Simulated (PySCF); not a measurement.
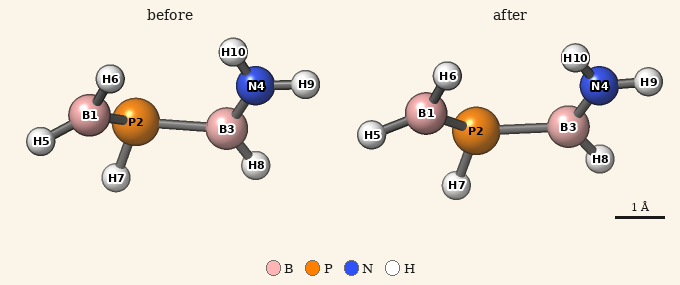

The structure of B2PNH6 before (left) and after (right) a relaxation, at one scale.

Style: ball-and-stick. Shown from a free direction.

The start comes from GFN2-xTB. Its atoms were then displaced at random by about 0.01 Å.

The calculation used PBE0-D3(BJ)/def2-SVP geometry optimisation, gas phase (PySCF). 

Describe what moved and what it gained.

Answer. The atom that moves furthest after the best rigid fit is H8 (0.24 Å). By element the largest moves are H 0.24 Å, P 0.21 Å, B 0.08 Å, N 0.08 Å. Among the contacts that change: B3–H8 1.138 → 1.208 Å, B1–H5 1.147 → 1.205 Å, P2–H7 1.374 → 1.411 Å, N4–H10 0.980 → 1.012 Å. Among the angles between lasting bonds that change: B1–P2–H7 107.6° → 114.6°, B1–P2–B3 114.9° → 120.8°, P2–B3–N4 117.1° → 121.3°. Over 10 geometry steps the energy falls by 5.23 kcal/mol.

Run time: the PBE0-D3(BJ)/def2-SVP geometry optimisation behind this (10 atoms in its input) took 29 s (wall time) on one thread of Arm Neoverse V1, with a peak memory of 0.39 GiB. The host was shared, so the time is rough.
